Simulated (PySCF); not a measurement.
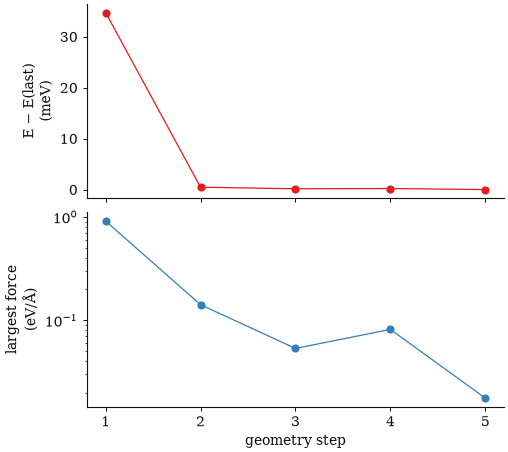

History of a geometry optimisation.

C₃H₇NO₂ (SMILES CC(C)[N+](=O)[O-]); PySCF, PBE0-D3(BJ)/def2-SVP, geometry optimisation.

How did the optimisation end?

Answer. The optimisation met its thresholds at geometry 5, counting the start as the first. The energy fell by about 35 meV from the first step to the last. The largest force goes from about 0.91 eV/Å at the start to 0.018 eV/Å at the end.

Cost: the PBE0-D3(BJ)/def2-SVP geometry optimisation behind this (13 atoms in its input) needed 36 s (wall time) on one thread of Intel Xeon Platinum 8259CL, with a peak memory of 0.51 GiB. The host was shared, so the time is rough.
